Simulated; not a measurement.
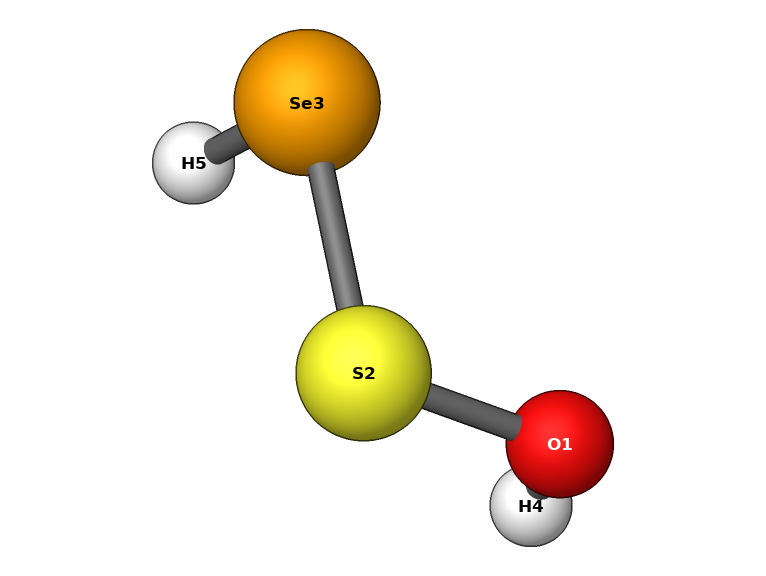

The questions are on Mulliken charges. Computed geometry: PBE0-D4/def2-TZVP optimisation. No frequency run is at hand to confirm it as a minimum. Method: RKS PBE0-D4/def2-TZVP.

Which atom carries the highest charge (most positive or least negative)?

Answer. H4 (0.33 e).

And the lowest?

Answer. O1 (−0.40 e).

List the Mulliken charges.

```
atom  value (e)
  O1      −0.40
  S2       0.03
 Se3      −0.08
  H4       0.33
  H5       0.13
```

Mulliken values depend strongly on the basis set and can even reverse the polarity of a bond.

The PBE0-D4/def2-TZVP relaxation behind this (5 atoms in its input) took 17 s on 2 threads of AMD EPYC 7B13. The host was shared, and the program was a development build.
